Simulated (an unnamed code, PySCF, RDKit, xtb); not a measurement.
# Which structure has the formula C3H4BeO?, part 3 of 3

Task: start from the formula C3H4BeO, draw up candidate structures, narrow them down in stages, and characterise the one that lies lowest at 298.15 K.

xtb, the unnamed code and PySCF; isolated molecules. The steps go on from the part before.

## (15) Frequencies after a tight-binding relaxation (GFN2-xTB)

Contents of start.xyz:

```xyz
9
c726a
C     -0.142462     1.364786    -0.812203
C      0.122431     0.570366     0.372387
C      0.346829    -0.101857     1.376535
Be     0.644219    -0.992359     2.707663
O      0.897435    -1.735601     3.857995
H     -0.157904     0.736776    -1.718133
H     -1.117669     1.873886    -0.740737
H      0.629885     2.138539    -0.953992
H      1.076838    -2.445730     4.462631
```

The run is started by

```sh
$ xtb start.xyz --gfn 2 --ohess tight
```

The log of the run, cut to the lines that bear on the results:

```text
[...]
         ::                     SUMMARY                     ::
         :::::::::::::::::::::::::::::::::::::::::::::::::::::
         :: total energy             -13.186644264835 Eh    ::
         :: gradient norm              0.000505777347 Eh/a0 ::
         :: HOMO-LUMO gap              5.785000804332 eV    ::
         ::.................................................::
         :: SCC energy               -13.423765867814 Eh    ::
         :: -> isotropic ES           -0.008286196574 Eh    ::
         :: -> anisotropic ES          0.003911009554 Eh    ::
         :: -> anisotropic XC          0.003160538660 Eh    ::
         :: -> dispersion             -0.003193278570 Eh    ::
         :: repulsion energy           0.237121602979 Eh    ::
         :: add. restraining           0.000000000000 Eh    ::
         :: total charge              -0.000000000000 e     ::
         :::::::::::::::::::::::::::::::::::::::::::::::::::::
[...]
          | TOTAL ENERGY              -13.186644265243 Eh   |
          | TOTAL ENTHALPY            -13.117849931858 Eh   |
          | TOTAL FREE ENERGY         -13.153939713000 Eh   |
          | GRADIENT NORM               0.000504501435 Eh/α |
[...]
```

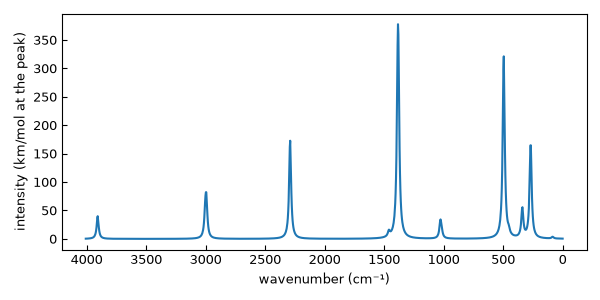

Harmonic infrared spectrum, unscaled, lines broadened by 10 cm⁻¹.

## (16) Electronic excitations (TD-CAM-B3LYP/def2-SVPD)

An in-house driver calls PySCF's response routines at TD-CAM-B3LYP/def2-SVPD; it has no typed input.

The log of the run:

```text
coarse grid: 7888 points
cycle   1  E = -206.3048729451  dE =  5.011e-01  |g| = 7.788e-01  |ddm| = 1.495e+01
cycle   2  E = -206.1958590480  dE =  1.090e-01  |g| = 1.107e+00  |ddm| = 3.884e+00
cycle   3  E = -206.4327013686  dE = -2.368e-01  |g| = 8.031e-02  |ddm| = 2.245e+00
cycle   4  E = -206.4341537560  dE = -1.452e-03  |g| = 3.840e-02  |ddm| = 3.892e-01
cycle   5  E = -206.4344852477  dE = -3.315e-04  |g| = 1.877e-02  |ddm| = 3.373e-01
cycle   6  E = -206.4345682338  dE = -8.299e-05  |g| = 3.471e-03  |ddm| = 4.424e-02
cycle   7  E = -206.4345716646  dE = -3.431e-06  |g| = 5.567e-04  |ddm| = 1.564e-02
final grid: 77352 points
cycle   8  E = -206.4727168399  dE = -3.381e-05  |g| = 2.243e-03  |ddm| = 2.624e-01
cycle   9  E = -206.4727174312  dE = -5.913e-07  |g| = 1.749e-03  |ddm| = 1.389e-02
cycle  10  E = -206.4727181113  dE = -6.801e-07  |g| = 3.691e-04  |ddm| = 7.658e-03
cycle  11  E = -206.4727181297  dE = -1.838e-08  |g| = 2.076e-04  |ddm| = 2.235e-03
cycle  12  E = -206.4727181389  dE = -9.235e-09  |g| = 3.864e-05  |ddm| = 5.406e-04
cycle  13  E = -206.4727181392  dE = -3.150e-10  |g| = 2.027e-05  |ddm| = 1.450e-04
converged SCF energy = -206.4727181392

Static polarisability (au): isotropic 54.517, principal 39.822 39.854 83.874

Singlet excitations
state   eV       nm        f      main configurations
  1   5.4687    226.7   0.00000   H->L+1 0.42, H-1->L+2 0.34, H->L+4 0.11
  2   5.6814    218.2   0.00049   H-1->L+1 0.40, H->L+2 0.39, H->L+5 0.09
  3   5.6820    218.2   0.00035   H-1->L+2 0.43, H->L+1 0.35, H-1->L+5 0.10
  4   6.8192    181.8   0.02229   H->L+3 0.64, H->L 0.32
  5   6.8236    181.7   0.02344   H-1->L+3 0.65, H-1->L 0.31
  6   7.2771    170.4   0.00158   H->L 0.56, H->L+3 0.31
  7   7.2854    170.2   0.00181   H-1->L 0.57, H-1->L+3 0.31
  8   7.6037    163.1   0.64577   H->L+2 0.48, H-1->L+1 0.47

Triplet excitations (Tamm-Dancoff, eV): 4.5822 4.9761 4.9764
```

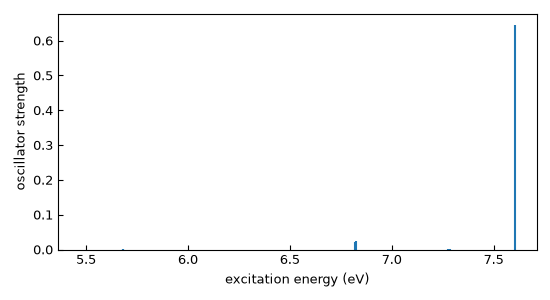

Vertical excitations as sticks.

The roots found:

| excited state | energy (eV) | strength |
| --- | --- | --- |
| 1 | 5.469 | 0.0000 |
| 2 | 5.681 | 0.0005 |
| 3 | 5.682 | 0.0003 |
| 4 | 6.819 | 0.0223 |
| 5 | 6.824 | 0.0234 |
| 6 | 7.277 | 0.0016 |
| 7 | 7.285 | 0.0018 |
| 8 | 7.604 | 0.6458 |

## (17) NMR shieldings (GIAO PBE0/pcSseg-1)

An in-house driver calls PySCF's response routines at GIAO PBE0/pcSseg-1; it has no typed input.

The log of the run:

```text
coarse grid: 7888 points
cycle   1  E = -206.2646750658  dE =  4.756e-01  |g| = 8.410e-01  |ddm| = 2.972e+00
cycle   2  E = -206.0181481606  dE =  2.465e-01  |g| = 1.383e+00  |ddm| = 1.210e+00
cycle   3  E = -206.3960610867  dE = -3.779e-01  |g| = 1.751e-01  |ddm| = 8.058e-01
cycle   4  E = -206.4026696912  dE = -6.609e-03  |g| = 7.869e-02  |ddm| = 1.908e-01
cycle   5  E = -206.4038126746  dE = -1.143e-03  |g| = 4.268e-02  |ddm| = 7.859e-02
cycle   6  E = -206.4042612704  dE = -4.486e-04  |g| = 4.518e-03  |ddm| = 3.188e-02
cycle   7  E = -206.4042660311  dE = -4.761e-06  |g| = 9.045e-04  |ddm| = 5.864e-03
final grid: 77352 points
cycle   8  E = -206.4349561719  dE = -3.164e-05  |g| = 6.321e-03  |ddm| = 5.477e-02
cycle   9  E = -206.4349496265  dE =  6.545e-06  |g| = 8.638e-03  |ddm| = 1.123e-02
cycle  10  E = -206.4349651638  dE = -1.554e-05  |g| = 1.541e-03  |ddm| = 5.609e-03
cycle  11  E = -206.4349656619  dE = -4.981e-07  |g| = 4.274e-04  |ddm| = 1.226e-03
cycle  12  E = -206.4349656984  dE = -3.658e-08  |g| = 1.910e-04  |ddm| = 3.948e-04
cycle  13  E = -206.4349657072  dE = -8.725e-09  |g| = 1.107e-05  |ddm| = 1.484e-04
cycle  14  E = -206.4349657072  dE = -2.728e-11  |g| = 1.360e-06  |ddm| = 9.085e-06
converged SCF energy = -206.4349657072

GIAO shielding tensors (ppm)
atom      isotropic    diamagn.    paramagn.     s11        s22        s33       span
  0 C      178.329     248.472     -70.143    169.033    169.039    196.915     27.882
  1 C       74.508     271.394    -196.886    -36.510    -36.387    296.422    332.932
  2 C       95.771     243.536    -147.765     11.723     11.839    263.750    252.027
  3 Be     109.757     151.899     -42.142     82.583     82.682    164.007     81.424
  4 O      308.391     392.814     -84.422    252.826    260.939    411.408    158.582
  5 H       29.379      28.706       0.673     24.643     27.598     35.896     11.253
  6 H       29.376      26.889       2.487     24.630     27.588     35.910     11.279
  7 H       29.376      26.316       3.059     24.630     27.588     35.909     11.279
  8 H       29.648      32.077      -2.429     21.448     21.476     46.020     24.572
```

Isotropic shieldings, averaged over atoms that the bond graph makes equivalent (absolute, not shifts):

| atoms | shielding (ppm) |
| --- | --- |
| C1 | 178.3 |
| C2 | 74.5 |
| C3 | 95.8 |
| Be4 | 109.8 |
| O5 | 308.4 |
| H6, H7, H8 | 29.38 |
| H9 | 29.65 |

## (18) The cation at the same geometry (PBE0/def2-TZVPD)

Contents of input.yaml:

```yaml
crystal:
  periodic: [false, false, false]
  atoms:
    - {symbol: C, position_ang: [-0.142462, 1.364786, -0.812203]}
    - {symbol: C, position_ang: [0.122431, 0.570366, 0.372387]}
    - {symbol: C, position_ang: [0.346829, -0.101857, 1.376535]}
    - {symbol: Be, position_ang: [0.644219, -0.992359, 2.707663]}
    - {symbol: O, position_ang: [0.897435, -1.735601, 3.857995]}
    - {symbol: H, position_ang: [-0.157904, 0.736776, -1.718133]}
    - {symbol: H, position_ang: [-1.117669, 1.873886, -0.740737]}
    - {symbol: H, position_ang: [0.629885, 2.138539, -0.953992]}
    - {symbol: H, position_ang: [1.076838, -2.445730, 4.462631]}
basis:
  gaussian:
    orbitals: def2-TZVPD
total_charge: 1
magnetization:
  spin_polarized: true
  initial_magnetization: 1
hamiltonian:
  xc: {name: PBE0}
```

The run is started by

```sh
$ dft run input.yaml --threads 1 --pin off --max-ram 2610MiB --events-out events.jsonl --progress --plain --runs-dir runs
```

The log of the run, cut to the lines that bear on the results:

```text
Warning: RAYON_NUM_THREADS=1 ignored (pool sized by the plan → 1); use --threads N
Functional definition: PBE0
  name "PBE0"
[...]
1067 factors; their error is unknown
[...]
mean field -5610.64947815 eV, -206.1875652873 hartree, gradient 3.1e-6 eV, S^2 0.753529; 4 other end points of the search recorded, 0 dependent functions left out
reference -5610.64951649 eV, -206.1875666963 hartree; 17, 16 occupied and 192, 193 virtual orbitals, 1067 factors
Total energy: -5610.64951649 eV, -206.1875666963 hartree
```

It took 82 s on 1 thread of Arm Neoverse V1, shared host; peak memory 0.62 GiB.

Difference from the parent: 9.64 eV.

## (19) The anion at the same geometry (PBE0/def2-TZVPD)

Changes to input.yaml since step 18:

```diff
@@ -13,9 +13,6 @@
 basis:
-  gaussian:
-    orbitals: def2-TZVPD
-total_charge: 1
-magnetization:
-  spin_polarized: true
-  initial_magnetization: 1
-hamiltonian:
-  xc: {name: PBE0}
+  gaussian: {orbitals: def2-TZVPD}
+total_charge: -1
+magnetization: {spin_polarized: true, initial_magnetization: 1}
+hamiltonian: {xc: pbe0}
+scf: {lower_state_search: "off"}
```

The run is started by

```sh
$ dft run input.yaml --threads 1 --pin off --max-ram 2610MiB --events-out events.jsonl --progress --plain --runs-dir runs
```

The log of the run, cut to the lines that bear on the results:

```text
Warning: RAYON_NUM_THREADS=1 ignored (pool sized by the plan → 1); use --threads N
Functional definition: PBE0
  name "PBE0"
[...]
1067 factors; their error is unknown
[...]
a density is far from that of the atoms, so the factors are made again for it
1493 factors; integrals over basis functions are off by at most 1.0e-3 eV
mean field -5619.56954132 eV, -206.5153715626 hartree, gradient 1.8e-6 eV, S^2 0.750174; 0 other end points of the search recorded, 0 dependent functions left out
reference -5619.56957789 eV, -206.5153729064 hartree; 18, 17 occupied and 191, 192 virtual orbitals, 1493 factors
Total energy: -5619.56957789 eV, -206.5153729064 hartree
Checks for a lower state left out: stability, starts, cluster_reference, orbital_swaps, neighbouring_geometries, increment
```

It took 18 s on 1 thread of Arm Neoverse V1, shared host.

Parent less the species with the added electron: -0.72 eV. The extra electron isn't bound at this geometry, so the number measures the basis, not the molecule.

## (20) The triplet at the same geometry (PBE0/def2-TZVPD)

Contents of input.yaml:

```yaml
crystal:
  periodic: [false, false, false]
  atoms:
    - symbol: C
      position_ang: [-0.142462, 1.364786, -0.812203]
    - symbol: C
      position_ang: [0.122431, 0.570366, 0.372387]
    - symbol: C
      position_ang: [0.346829, -0.101857, 1.376535]
    - symbol: Be
      position_ang: [0.644219, -0.992359, 2.707663]
    - symbol: O
      position_ang: [0.897435, -1.735601, 3.857995]
    - symbol: H
      position_ang: [-0.157904, 0.736776, -1.718133]
    - symbol: H
      position_ang: [-1.117669, 1.873886, -0.740737]
    - symbol: H
      position_ang: [0.629885, 2.138539, -0.953992]
    - symbol: H
      position_ang: [1.076838, -2.445730, 4.462631]
basis:
  gaussian: {orbitals: def2-TZVPD}
magnetization: {spin_polarized: true, initial_magnetization: 2}
hamiltonian: {xc: {name: PBE0}}
```

The run is started by

```sh
$ dft run input.yaml --threads 1 --pin off --max-ram 2610MiB --events-out events.jsonl --progress --plain --runs-dir runs
```

The log of the run, cut to the lines that bear on the results:

```text
Warning: RAYON_NUM_THREADS=1 ignored (pool sized by the plan → 1); use --threads N
Functional definition: PBE0
  name "PBE0"
[...]
1067 factors; their error is unknown
[...]
mean field -5615.60846069 eV, -206.3698045341 hartree, gradient 8.2e-6 eV, S^2 2.006828; 4 other end points of the search recorded, 0 dependent functions left out
reference -5615.60851451 eV, -206.3698065122 hartree; 18, 16 occupied and 191, 193 virtual orbitals, 1067 factors
Total energy: -5615.60851451 eV, -206.3698065122 hartree
```

Run time: 68 s. Hardware: 1 thread of Arm Neoverse V1, shared host; peak memory 0.63 GiB.

It lies 4.68 eV above the singlet.

## (21) Stability of the closed-shell solution (PBE0/def2-SVP)

Contents of job.py:

```python
# CC#[C][Be][OH]
from pyscf import gto, dft

molecule = gto.M(
    atom=[
    ('C', (-0.142462, 1.364786, -0.812203)),
    ('C', (0.122431, 0.570366, 0.372387)),
    ('C', (0.346829, -0.101857, 1.376535)),
    ('Be', (0.644219, -0.992359, 2.707663)),
    ('O', (0.897435, -1.735601, 3.857995)),
    ('H', (-0.157904, 0.736776, -1.718133)),
    ('H', (-1.117669, 1.873886, -0.740737)),
    ('H', (0.629885, 2.138539, -0.953992)),
    ('H', (1.076838, -2.445730, 4.462631)),
],
    spin=0,
    charge=0,
    basis='def2-svp',
    verbose=3,
    max_memory=1860,
)

ks = dft.RKS(molecule)
ks.xc = 'pbe0'
ks = ks.density_fit(auxbasis='def2-universal-jkfit')
ks.max_cycle = 100
ks.grids.level = 3
ks.kernel()
if not ks.converged:
    ks = ks.newton().run(ks.mo_coeff, ks.mo_occ)

energy = ks.e_tot
print(f'total energy: {energy:.8f} hartree')
mo_i, mo_e, stable_i, stable_e = ks.stability(internal=True, external=True, return_status=True)
print('stable: internal', stable_i, 'external', stable_e)
```

The run is started by

```sh
$ OMP_NUM_THREADS=1 python job.py
```

The log of the run:

```text
converged SCF energy = -206.306497280404
total energy: -206.30649728 hartree
<class 'pyscf.df.df_jk.DFRKS'> wavefunction is stable in the internal stability analysis
<class 'pyscf.df.df_jk.DFRKS'> wavefunction is stable in the real -> complex stability analysis
<class 'pyscf.df.df_jk.DFRKS'> wavefunction is stable in the RHF/RKS -> UHF/UKS stability analysis
stable: internal True external True
```

## (22) Summary of results

What follows sums up all 3 parts.

| quantity | value |
| --- | --- |
| lowest structure found | CC#[C][Be][OH], singlet, Cs |
| next finalist | C#C[CH2][Be][OH], singlet, 15.0 kcal/mol higher in G |
| share at equilibrium, among the finalists | 100.0 % |
| funnel | 113 starts, 80 minima at GFN2-xTB, 18 screening runs, 3 relaxed, 3 ranked |
| harmonic wavenumbers, lowest and highest (r2SCAN-D4/def2-SVP) | 8i and 4120 cm⁻¹ |
| rotational constants, same geometry | 5.176, 0.05293, 0.05292 cm⁻¹ |
| dipole moment (PBE0/def2-TZVPD) | 0.51 D |
| HOMO energy (PBE0/def2-TZVPD) | -7.42 eV |
| LUMO energy (PBE0/def2-TZVPD) | -0.08 eV |
| HOMO–LUMO gap (PBE0/def2-TZVPD) | 7.33 eV |
| lowest excitation (TD-CAM-B3LYP/def2-SVPD) | 5.47 eV (f = 0.000) |
| lowest triplet excitation, same level, Tamm-Dancoff | 4.58 eV |
| vertical ionisation energy | 9.64 eV |
| vertical electron affinity | -0.72 eV (unbound: the value depends on the basis) |
| vertical triplet less singlet | +4.68 eV |

In words: The lowest structure found is `CC#[C][Be][OH]`. The margin of 15.0 kcal/mol over the next finalist is beyond the usual error of the last level; it says nothing of structures that weren't ranked. HF/STO-3G, r2SCAN-D4/def2-SVP, r2SCAN-D4/def2-SVP, relaxed, HF/def2-SVP and MP2/def2-SVP already put its bonding pattern lowest among the structures in one piece; GFN2-xTB favours the singlet [BeH][O]C#CC (c260a, not a finalist). The search is not exhaustive (a finite list of starts, one conformer a finalist), so a lower isomer can't be ruled out. Patterns outside the rules of the enumeration were met only by chance. The lowest isomer need not be the one that is made and kept in a bottle, which depends on barriers.
